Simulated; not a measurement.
Run report: AlH4Cl, molecular dynamics (part 1 of 5)

System: AlH4Cl.
Method: RKS B3LYP/def2-SVP.

It belongs to a series of runs on one base structure; here: dynamics from the highest image of the converged band.

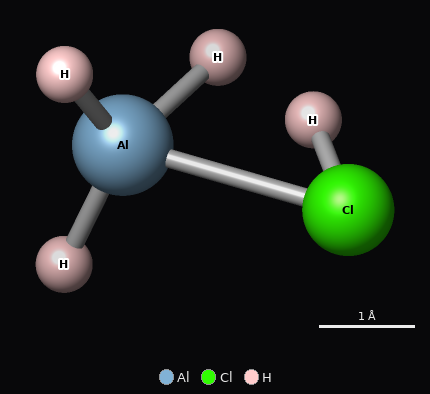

The input geometry (ball-and-stick view, seen at a tilt). Sticks mark near contacts. Bond lengths as drawn: Al–Cl 2.56 Å, Al–H 1.58 to 1.65 Å and Cl–H 1.40 Å.

### Input file
```yaml
crystal:
  periodic: [false, false, false]
  atoms:
    - { symbol: Al, position_ang: [0.017964, -0.377709, -0.144348] }
    - { symbol: Cl, position_ang: [0.012912, -0.011712, 2.3926] }
    - { symbol: H, position_ang: [1.409468, 0.161602, -0.655211] }
    - { symbol: H, position_ang: [-1.401954, 0.087016, -0.650332] }
    - { symbol: H, position_ang: [0.060829, -1.893742, 0.511242] }
    - { symbol: H, position_ang: [0.04468, -1.231055, 1.711049] }
basis:
  gaussian: { orbitals: def2-SVP }
hamiltonian:
  xc: b3lyp
md:
  timestep: 0.5
  n_steps: 200
  ensemble: nve
  temperature: 100.0
  initial_velocities: maxwell_boltzmann
  seed: 5502
```

Launch command:
```bash
dft run input.yaml --threads 1 --pin off --max-ram 2048MiB --backend cpu --events-out ev --progress --plain --runs-dir out
```

### Log
```
Engine: dft, aarch64-unknown-linux-gnu
Functional definition: B3LYP
  parameter a0 = 0.2
  parameter ax = 0.72
  parameter ac = 0.81
  exchange = (1 - a0 - ax)*slater_x + ax*b88_x + a0*exact_x
  correlation = (1 - ac)*vwn_rpa_c + ac*lyp_c
566 factors; integrals over basis functions are off by at most 3.6e-4 eV
mean field evaluation 1: about -19178.6772 eV, gradient 1.1e1 eV
mean field evaluation 2: about -19179.1312 eV, gradient 3.6e0 eV
mean field evaluation 4: about -19179.1868 eV, gradient 2.4e-1 eV
mean field evaluation 8: about -19179.1867 eV, gradient 1.3e-3 eV
mean field -19179.18671315 eV, -704.8221115888 hartree, gradient 3.4e-5 eV, S^2 0.000000; 0 other end points of the search recorded, 0 dependent functions left out
the calculation of the forces begins
reference -19179.18694428 eV, -704.8221200823 hartree; 17, 17 occupied and 39, 39 virtual orbitals, 566 factors
md step     0: t =     0.00 fs  T =   100.0 K  F+E_penalty+E_count = -19179.18671315 eV  E_kin = 0.051704 eV  conserved = -19179.13500916 eV  (20 SCF iters)
these checks for a lower state are left out or cut short: starts, cluster_reference, orbital_swaps, neighbouring_geometries, increment
566 factors; integrals over basis functions are off by at most 3.6e-4 eV
mean field evaluation 16: about -19179.1859 eV, gradient 6.2e-4 eV
mean field -19179.18588695 eV, -704.8220812264 hartree, gradient 1.3e-5 eV, S^2 0.000000; 0 other end points of the search recorded, 0 dependent functions left out
the calculation of the forces begins
reference -19179.18611823 eV, -704.8220897258 hartree; 17, 17 occupied and 39, 39 virtual orbitals, 566 factors
md step     1: t =     0.50 fs  T =    98.4 K  F+E_penalty+E_count = -19179.18588695 eV  E_kin = 0.050889 eV  conserved = -19179.13499798 eV  (20 SCF iters)
[... from here on the SCF iterations and repeated set-up lines of each step are left out, up to the last step ...]
md step     2: t =     1.00 fs  T =    93.0 K  F+E_penalty+E_count = -19179.18303478 eV  E_kin = 0.048063 eV  conserved = -19179.13497205 eV  (20 SCF iters)
md step     3: t =     1.50 fs  T =    84.4 K  F+E_penalty+E_count = -19179.17855092 eV  E_kin = 0.043616 eV  conserved = -19179.13493531 eV  (20 SCF iters)
md step     4: t =     2.00 fs  T =    73.7 K  F+E_penalty+E_count = -19179.17300369 eV  E_kin = 0.038111 eV  conserved = -19179.13489289 eV  (21 SCF iters)
md step     5: t =     2.50 fs  T =    62.3 K  F+E_penalty+E_count = -19179.16705692 eV  E_kin = 0.032207 eV  conserved = -19179.13484983 eV  (20 SCF iters)
md step     6: t =     3.00 fs  T =    51.4 K  F+E_penalty+E_count = -19179.16138852 eV  E_kin = 0.026578 eV  conserved = -19179.13481094 eV  (20 SCF iters)
md step     7: t =     3.50 fs  T =    42.2 K  F+E_penalty+E_count = -19179.15661328 eV  E_kin = 0.021833 eV  conserved = -19179.13478028 eV  (20 SCF iters)
md step     8: t =     4.00 fs  T =    35.7 K  F+E_penalty+E_count = -19179.15321738 eV  E_kin = 0.018457 eV  conserved = -19179.13476084 eV  (20 SCF iters)
md step     9: t =     4.50 fs  T =    32.4 K  F+E_penalty+E_count = -19179.15150978 eV  E_kin = 0.016755 eV  conserved = -19179.13475438 eV  (17 SCF iters)
md step    10: t =     5.00 fs  T =    32.6 K  F+E_penalty+E_count = -19179.15159371 eV  E_kin = 0.016832 eV  conserved = -19179.13476127 eV  (17 SCF iters)
md step    11: t =     5.50 fs  T =    35.9 K  F+E_penalty+E_count = -19179.15335998 eV  E_kin = 0.018579 eV  conserved = -19179.13478068 eV  (20 SCF iters)
md step    12: t =     6.00 fs  T =    42.0 K  F+E_penalty+E_count = -19179.15650118 eV  E_kin = 0.021691 eV  conserved = -19179.13481044 eV  (20 SCF iters)
md step    13: t =     6.50 fs  T =    49.7 K  F+E_penalty+E_count = -19179.16054583 eV  E_kin = 0.025698 eV  conserved = -19179.13484748 eV  (20 SCF iters)
md step    14: t =     7.00 fs  T =    58.1 K  F+E_penalty+E_count = -19179.16490888 eV  E_kin = 0.030021 eV  conserved = -19179.13488794 eV  (20 SCF iters)
md step    15: t =     7.50 fs  T =    65.8 K  F+E_penalty+E_count = -19179.16895483 eV  E_kin = 0.034027 eV  conserved = -19179.13492734 eV  (20 SCF iters)
md step    16: t =     8.00 fs  T =    71.8 K  F+E_penalty+E_count = -19179.17206932 eV  E_kin = 0.037108 eV  conserved = -19179.13496110 eV  (20 SCF iters)
md step    17: t =     8.50 fs  T =    74.9 K  F+E_penalty+E_count = -19179.17373334 eV  E_kin = 0.038749 eV  conserved = -19179.13498475 eV  (24 SCF iters)
md step    18: t =     9.00 fs  T =    74.7 K  F+E_penalty+E_count = -19179.17359417 eV  E_kin = 0.038600 eV  conserved = -19179.13499448 eV  (24 SCF iters)
md step    19: t =     9.50 fs  T =    70.7 K  F+E_penalty+E_count = -19179.17152529 eV  E_kin = 0.036538 eV  conserved = -19179.13498764 eV  (21 SCF iters)
md step    20: t =    10.00 fs  T =    63.2 K  F+E_penalty+E_count = -19179.16766582 eV  E_kin = 0.032703 eV  conserved = -19179.13496331 eV  (23 SCF iters)
md step    21: t =    10.50 fs  T =    53.2 K  F+E_penalty+E_count = -19179.16243020 eV  E_kin = 0.027507 eV  conserved = -19179.13492361 eV  (23 SCF iters)
md step    22: t =    11.00 fs  T =    41.8 K  F+E_penalty+E_count = -19179.15647596 eV  E_kin = 0.021603 eV  conserved = -19179.13487268 eV  (19 SCF iters)
md step    23: t =    11.50 fs  T =    30.6 K  F+E_penalty+E_count = -19179.15062944 eV  E_kin = 0.015811 eV  conserved = -19179.13481804 eV  (19 SCF iters)
md step    24: t =    12.00 fs  T =    21.3 K  F+E_penalty+E_count = -19179.14576746 eV  E_kin = 0.010999 eV  conserved = -19179.13476887 eV  (19 SCF iters)
md step    25: t =    12.50 fs  T =    15.4 K  F+E_penalty+E_count = -19179.14267291 eV  E_kin = 0.007938 eV  conserved = -19179.13473450 eV  (20 SCF iters)
md step    26: t =    13.00 fs  T =    13.9 K  F+E_penalty+E_count = -19179.14188953 eV  E_kin = 0.007167 eV  conserved = -19179.13472233 eV  (20 SCF iters)
md step    27: t =    13.50 fs  T =    17.2 K  F+E_penalty+E_count = -19179.14360829 eV  E_kin = 0.008873 eV  conserved = -19179.13473573 eV  (20 SCF iters)
md step    28: t =    14.00 fs  T =    24.8 K  F+E_penalty+E_count = -19179.14761631 eV  E_kin = 0.012843 eV  conserved = -19179.13477300 eV  (20 SCF iters)
md step    29: t =    14.50 fs  T =    35.8 K  F+E_penalty+E_count = -19179.15332413 eV  E_kin = 0.018497 eV  conserved = -19179.13482759 eV  (20 SCF iters)
md step    30: t =    15.00 fs  T =    48.3 K  F+E_penalty+E_count = -19179.15986809 eV  E_kin = 0.024978 eV  conserved = -19179.13488963 eV  (21 SCF iters)
md step    31: t =    15.50 fs  T =    60.6 K  F+E_penalty+E_count = -19179.16626396 eV  E_kin = 0.031316 eV  conserved = -19179.13494828 eV  (21 SCF iters)
md step    32: t =    16.00 fs  T =    70.8 K  F+E_penalty+E_count = -19179.17157641 eV  E_kin = 0.036583 eV  conserved = -19179.13499383 eV  (20 SCF iters)
md step    33: t =    16.50 fs  T =    77.5 K  F+E_penalty+E_count = -19179.17506977 eV  E_kin = 0.040050 eV  conserved = -19179.13502026 eV  (23 SCF iters)
md step    34: t =    17.00 fs  T =    79.9 K  F+E_penalty+E_count = -19179.17631051 eV  E_kin = 0.041286 eV  conserved = -19179.13502454 eV  (23 SCF iters)
md step    35: t =    17.50 fs  T =    77.8 K  F+E_penalty+E_count = -19179.17521418 eV  E_kin = 0.040207 eV  conserved = -19179.13500760 eV  (23 SCF iters)
md step    36: t =    18.00 fs  T =    71.7 K  F+E_penalty+E_count = -19179.17203388 eV  E_kin = 0.037061 eV  conserved = -19179.13497317 eV  (20 SCF iters)
md step    37: t =    18.50 fs  T =    62.6 K  F+E_penalty+E_count = -19179.16730292 eV  E_kin = 0.032376 eV  conserved = -19179.13492693 eV  (21 SCF iters)
md step    38: t =    19.00 fs  T =    52.0 K  F+E_penalty+E_count = -19179.16174574 eV  E_kin = 0.026870 eV  conserved = -19179.13487543 eV  (21 SCF iters)
md step    39: t =    19.50 fs  T =    41.3 K  F+E_penalty+E_count = -19179.15617318 eV  E_kin = 0.021348 eV  conserved = -19179.13482547 eV  (20 SCF iters)
md step    40: t =    20.00 fs  T =    32.1 K  F+E_penalty+E_count = -19179.15137491 eV  E_kin = 0.016592 eV  conserved = -19179.13478316 eV  (21 SCF iters)
md step    41: t =    20.50 fs  T =    25.7 K  F+E_penalty+E_count = -19179.14802128 eV  E_kin = 0.013268 eV  conserved = -19179.13475350 eV  (20 SCF iters)
md step    42: t =    21.00 fs  T =    22.9 K  F+E_penalty+E_count = -19179.14658277 eV  E_kin = 0.011843 eV  conserved = -19179.13474000 eV  (20 SCF iters)
md step    43: t =    21.50 fs  T =    24.2 K  F+E_penalty+E_count = -19179.14727339 eV  E_kin = 0.012529 eV  conserved = -19179.13474444 eV  (19 SCF iters)
md step    44: t =    22.00 fs  T =    29.5 K  F+E_penalty+E_count = -19179.15002224 eV  E_kin = 0.015255 eV  conserved = -19179.13476675 eV  (20 SCF iters)
md step    45: t =    22.50 fs  T =    38.0 K  F+E_penalty+E_count = -19179.15447579 eV  E_kin = 0.019671 eV  conserved = -19179.13480491 eV  (19 SCF iters)
md step    46: t =    23.00 fs  T =    48.7 K  F+E_penalty+E_count = -19179.16003175 eV  E_kin = 0.025177 eV  conserved = -19179.13485498 eV  (19 SCF iters)
md step    47: t =    23.50 fs  T =    59.9 K  F+E_penalty+E_count = -19179.16590435 eV  E_kin = 0.030993 eV  conserved = -19179.13491124 eV  (19 SCF iters)
md step    48: t =    24.00 fs  T =    70.1 K  F+E_penalty+E_count = -19179.17121863 eV  E_kin = 0.036252 eV  conserved = -19179.13496618 eV  (24 SCF iters)
md step    49: t =    24.50 fs  T =    77.6 K  F+E_penalty+E_count = -19179.17512982 eV  E_kin = 0.040118 eV  conserved = -19179.13501143 eV  (24 SCF iters)
md step    50: t =    25.00 fs  T =    81.1 K  F+E_penalty+E_count = -19179.17695680 eV  E_kin = 0.041918 eV  conserved = -19179.13503863 eV  (24 SCF iters)
md step    51: t =    25.50 fs  T =    79.8 K  F+E_penalty+E_count = -19179.17631316 eV  E_kin = 0.041272 eV  conserved = -19179.13504070 eV  (24 SCF iters)
md step    52: t =    26.00 fs  T =    73.9 K  F+E_penalty+E_count = -19179.17321149 eV  E_kin = 0.038197 eV  conserved = -19179.13501463 eV  (24 SCF iters)
md step    53: t =    26.50 fs  T =    64.1 K  F+E_penalty+E_count = -19179.16810704 eV  E_kin = 0.033145 eV  conserved = -19179.13496250 eV  (24 SCF iters)
md step    54: t =    27.00 fs  T =    52.1 K  F+E_penalty+E_count = -19179.16185546 eV  E_kin = 0.026962 eV  conserved = -19179.13489327 eV  (19 SCF iters)
md step    55: t =    27.50 fs  T =    40.1 K  F+E_penalty+E_count = -19179.15556993 eV  E_kin = 0.020749 eV  conserved = -19179.13482139 eV  (19 SCF iters)
md step    56: t =    28.00 fs  T =    30.2 K  F+E_penalty+E_count = -19179.15039665 eV  E_kin = 0.015634 eV  conserved = -19179.13476277 eV  (19 SCF iters)
md step    57: t =    28.50 fs  T =    24.2 K  F+E_penalty+E_count = -19179.14726352 eV  E_kin = 0.012532 eV  conserved = -19179.13473115 eV  (19 SCF iters)
md step    58: t =    29.00 fs  T =    23.1 K  F+E_penalty+E_count = -19179.14667125 eV  E_kin = 0.011938 eV  conserved = -19179.13473297 eV  (20 SCF iters)
md step    59: t =    29.50 fs  T =    26.7 K  F+E_penalty+E_count = -19179.14859454 eV  E_kin = 0.013829 eV  conserved = -19179.13476573 eV  (20 SCF iters)
md step    60: t =    30.00 fs  T =    34.2 K  F+E_penalty+E_count = -19179.15251970 eV  E_kin = 0.017700 eV  conserved = -19179.13481949 eV  (20 SCF iters)
md step    61: t =    30.50 fs  T =    43.9 K  F+E_penalty+E_count = -19179.15759745 eV  E_kin = 0.022717 eV  conserved = -19179.13488059 eV  (21 SCF iters)
md step    62: t =    31.00 fs  T =    54.0 K  F+E_penalty+E_count = -19179.16285428 eV  E_kin = 0.027918 eV  conserved = -19179.13493598 eV  (24 SCF iters)
md step    63: t =    31.50 fs  T =    62.7 K  F+E_penalty+E_count = -19179.16739777 eV  E_kin = 0.032422 eV  conserved = -19179.13497597 eV  (24 SCF iters)
md step    64: t =    32.00 fs  T =    68.8 K  F+E_penalty+E_count = -19179.17056981 eV  E_kin = 0.035574 eV  conserved = -19179.13499611 eV  (24 SCF iters)
md step    65: t =    32.50 fs  T =    71.6 K  F+E_penalty+E_count = -19179.17202585 eV  E_kin = 0.037030 eV  conserved = -19179.13499575 eV  (24 SCF iters)
md step    66: t =    33.00 fs  T =    71.1 K  F+E_penalty+E_count = -19179.17174758 eV  E_kin = 0.036770 eV  conserved = -19179.13497739 eV  (24 SCF iters)
md step    67: t =    33.50 fs  T =    67.8 K  F+E_penalty+E_count = -19179.17000387 eV  E_kin = 0.035058 eV  conserved = -19179.13494613 eV  (21 SCF iters)
md step    68: t =    34.00 fs  T =    62.6 K  F+E_penalty+E_count = -19179.16727656 eV  E_kin = 0.032369 eV  conserved = -19179.13490730 eV  (21 SCF iters)
md step    69: t =    34.50 fs  T =    56.7 K  F+E_penalty+E_count = -19179.16417148 eV  E_kin = 0.029305 eV  conserved = -19179.13486694 eV  (20 SCF iters)
md step    70: t =    35.00 fs  T =    51.2 K  F+E_penalty+E_count = -19179.16132164 eV  E_kin = 0.026491 eV  conserved = -19179.13483087 eV  (20 SCF iters)
md step    71: t =    35.50 fs  T =    47.4 K  F+E_penalty+E_count = -19179.15929329 eV  E_kin = 0.024489 eV  conserved = -19179.13480438 eV  (19 SCF iters)
md step    72: t =    36.00 fs  T =    45.9 K  F+E_penalty+E_count = -19179.15850125 eV  E_kin = 0.023710 eV  conserved = -19179.13479170 eV  (19 SCF iters)
md step    73: t =    36.50 fs  T =    47.1 K  F+E_penalty+E_count = -19179.15914194 eV  E_kin = 0.024346 eV  conserved = -19179.13479567 eV  (19 SCF iters)
md step    74: t =    37.00 fs  T =    50.9 K  F+E_penalty+E_count = -19179.16115201 eV  E_kin = 0.026335 eV  conserved = -19179.13481674 eV  (20 SCF iters)
md step    75: t =    37.50 fs  T =    56.8 K  F+E_penalty+E_count = -19179.16420430 eV  E_kin = 0.029352 eV  conserved = -19179.13485250 eV  (20 SCF iters)
md step    76: t =    38.00 fs  T =    63.5 K  F+E_penalty+E_count = -19179.16775010 eV  E_kin = 0.032853 eV  conserved = -19179.13489715 eV  (24 SCF iters)
md step    77: t =    38.50 fs  T =    70.0 K  F+E_penalty+E_count = -19179.17111426 eV  E_kin = 0.036173 eV  conserved = -19179.13494161 eV  (24 SCF iters)
md step    78: t =    39.00 fs  T =    74.8 K  F+E_penalty+E_count = -19179.17363952 eV  E_kin = 0.038665 eV  conserved = -19179.13497481 eV  (23 SCF iters)
md step    79: t =    39.50 fs  T =    77.1 K  F+E_penalty+E_count = -19179.17485898 eV  E_kin = 0.039873 eV  conserved = -19179.13498583 eV  (23 SCF iters)
md step    80: t =    40.00 fs  T =    76.8 K  F+E_penalty+E_count = -19179.17465706 eV  E_kin = 0.039688 eV  conserved = -19179.13496856 eV  (23 SCF iters)
md step    81: t =    40.50 fs  T =    74.3 K  F+E_penalty+E_count = -19179.17335688 eV  E_kin = 0.038432 eV  conserved = -19179.13492493 eV  (21 SCF iters)
md step    82: t =    41.00 fs  T =    71.2 K  F+E_penalty+E_count = -19179.17167910 eV  E_kin = 0.036812 eV  conserved = -19179.13486727 eV  (23 SCF iters)
md step    83: t =    41.50 fs  T =    69.1 K  F+E_penalty+E_count = -19179.17054577 eV  E_kin = 0.035730 eV  conserved = -19179.13481557 eV  (19 SCF iters)
md step    84: t =    42.00 fs  T =    69.6 K  F+E_penalty+E_count = -19179.17077093 eV  E_kin = 0.035980 eV  conserved = -19179.13479055 eV  (19 SCF iters)
md step    85: t =    42.50 fs  T =    73.4 K  F+E_penalty+E_count = -19179.17274584 eV  E_kin = 0.037941 eV  conserved = -19179.13480446 eV  (19 SCF iters)
md step    86: t =    43.00 fs  T =    80.1 K  F+E_penalty+E_count = -19179.17625501 eV  E_kin = 0.041400 eV  conserved = -19179.13485492 eV  (20 SCF iters)
md step    87: t =    43.50 fs  T =    88.2 K  F+E_penalty+E_count = -19179.18051410 eV  E_kin = 0.045589 eV  conserved = -19179.13492544 eV  (20 SCF iters)
md step    88: t =    44.00 fs  T =    95.6 K  F+E_penalty+E_count = -19179.18442101 eV  E_kin = 0.049429 eV  conserved = -19179.13499251 eV  (23 SCF iters)
md step    89: t =    44.50 fs  T =   100.3 K  F+E_penalty+E_count = -19179.18691540 eV  E_kin = 0.051880 eV  conserved = -19179.13503532 eV  (23 SCF iters)
md step    90: t =    45.00 fs  T =   101.1 K  F+E_penalty+E_count = -19179.18730351 eV  E_kin = 0.052261 eV  conserved = -19179.13504256 eV  (23 SCF iters)
md step    91: t =    45.50 fs  T =    97.5 K  F+E_penalty+E_count = -19179.18544125 eV  E_kin = 0.050427 eV  conserved = -19179.13501391 eV  (23 SCF iters)
md step    92: t =    46.00 fs  T =    90.5 K  F+E_penalty+E_count = -19179.18174315 eV  E_kin = 0.046785 eV  conserved = -19179.13495860 eV  (23 SCF iters)
md step    93: t =    46.50 fs  T =    81.5 K  F+E_penalty+E_count = -19179.17704689 eV  E_kin = 0.042156 eV  conserved = -19179.13489081 eV  (23 SCF iters)
md step    94: t =    47.00 fs  T =    72.7 K  F+E_penalty+E_count = -19179.17239997 eV  E_kin = 0.037575 eV  conserved = -19179.13482466 eV  (20 SCF iters)
md step    95: t =    47.50 fs  T =    65.9 K  F+E_penalty+E_count = -19179.16883605 eV  E_kin = 0.034064 eV  conserved = -19179.13477196 eV  (20 SCF iters)
md step    96: t =    48.00 fs  T =    62.8 K  F+E_penalty+E_count = -19179.16718552 eV  E_kin = 0.032445 eV  conserved = -19179.13474068 eV  (20 SCF iters)
md step    97: t =    48.50 fs  T =    64.2 K  F+E_penalty+E_count = -19179.16794396 eV  E_kin = 0.033209 eV  conserved = -19179.13473492 eV  (20 SCF iters)
md step    98: t =    49.00 fs  T =    70.5 K  F+E_penalty+E_count = -19179.17120251 eV  E_kin = 0.036447 eV  conserved = -19179.13475538 eV  (19 SCF iters)
md step    99: t =    49.50 fs  T =    80.9 K  F+E_penalty+E_count = -19179.17663400 eV  E_kin = 0.041834 eV  conserved = -19179.13479983 eV  (19 SCF iters)
md step   100: t =    50.00 fs  T =    94.1 K  F+E_penalty+E_count = -19179.18352813 eV  E_kin = 0.048664 eV  conserved = -19179.13486393 eV  (20 SCF iters)
md step   101: t =    50.50 fs  T =   108.2 K  F+E_penalty+E_count = -19179.19087044 eV  E_kin = 0.055930 eV  conserved = -19179.13493996 eV  (23 SCF iters)
md step   102: t =    51.00 fs  T =   120.8 K  F+E_penalty+E_count = -19179.19747114 eV  E_kin = 0.062454 eV  conserved = -19179.13501676 eV  (21 SCF iters)
md step   103: t =    51.50 fs  T =   129.7 K  F+E_penalty+E_count = -19179.20214787 eV  E_kin = 0.067068 eV  conserved = -19179.13508002 eV  (23 SCF iters)
md step   104: t =    52.00 fs  T =   133.2 K  F+E_penalty+E_count = -19179.20395838 eV  E_kin = 0.068846 eV  conserved = -19179.13511278 eV  (23 SCF iters)
md step   105: t =    52.50 fs  T =   130.3 K  F+E_penalty+E_count = -19179.20246057 eV  E_kin = 0.067360 eV  conserved = -19179.13510035 eV  (23 SCF iters)
md step   106: t =    53.00 fs  T =   121.6 K  F+E_penalty+E_count = -19179.19793300 eV  E_kin = 0.062897 eV  conserved = -19179.13503602 eV  (23 SCF iters)
md step   107: t =    53.50 fs  T =   109.3 K  F+E_penalty+E_count = -19179.19146106 eV  E_kin = 0.056533 eV  conserved = -19179.13492801 eV  (23 SCF iters)
md step   108: t =    54.00 fs  T =    96.7 K  F+E_penalty+E_count = -19179.18478992 eV  E_kin = 0.049987 eV  conserved = -19179.13480258 eV  (23 SCF iters)
md step   109: t =    54.50 fs  T =    87.4 K  F+E_penalty+E_count = -19179.17990831 eV  E_kin = 0.045210 eV  conserved = -19179.13469795 eV  (19 SCF iters)
md step   110: t =    55.00 fs  T =    84.7 K  F+E_penalty+E_count = -19179.17845632 eV  E_kin = 0.043806 eV  conserved = -19179.13465052 eV  (19 SCF iters)
md step   111: t =    55.50 fs  T =    89.9 K  F+E_penalty+E_count = -19179.18117296 eV  E_kin = 0.046495 eV  conserved = -19179.13467785 eV  (19 SCF iters)
md step   112: t =    56.00 fs  T =   102.2 K  F+E_penalty+E_count = -19179.18763288 eV  E_kin = 0.052863 eV  conserved = -19179.13476974 eV  (20 SCF iters)
md step   113: t =    56.50 fs  T =   119.0 K  F+E_penalty+E_count = -19179.19640322 eV  E_kin = 0.061510 eV  conserved = -19179.13489319 eV  (23 SCF iters)
md step   114: t =    57.00 fs  T =   136.4 K  F+E_penalty+E_count = -19179.20554728 eV  E_kin = 0.070539 eV  conserved = -19179.13500800 eV  (23 SCF iters)
```

Time and hardware: the B3LYP/def2-SVP dynamics run behind this (6 atoms in its input) took 4.6 min on one thread of Arm Neoverse V1, with a peak memory of 0.1 GiB. The host was shared, and the program was a development build.
